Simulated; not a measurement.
# Density of states of amorphous C:H with 20 at. % H by PBE and r²SCAN

Amorphous C:H with 20 at. % H. The cell has 88 atoms. It was melted and quenched with a machine-learned potential, then relaxed with PBE. The same atoms were then run with PBE and r²SCAN, each at the Γ point alone. Each curve has its zero at its own highest filled level.

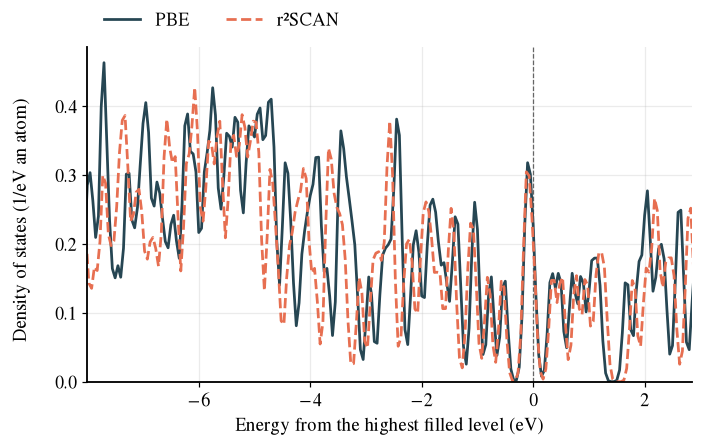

| functional | gap (eV) |
| --- | --- |
| PBE | 0.32 |
| r²SCAN | 0.35 |

From PBE to r²SCAN the gap grows by 0.03 eV, from 0.32 to 0.35 eV.

Values given without a source come from calculations.

Wall times of the underlying runs (SCF and DOS, H9C35, 88 atoms, k-mesh 1×1×1), all on 4 threads of Arm Neoverse N1, shared host:

| level | cutoff | wall time |
| --- | --- | --- |
| PBE+D3(BJ) | 420 eV | 13 s |
| r2SCAN+D3(BJ) | 500 eV | 44 s |
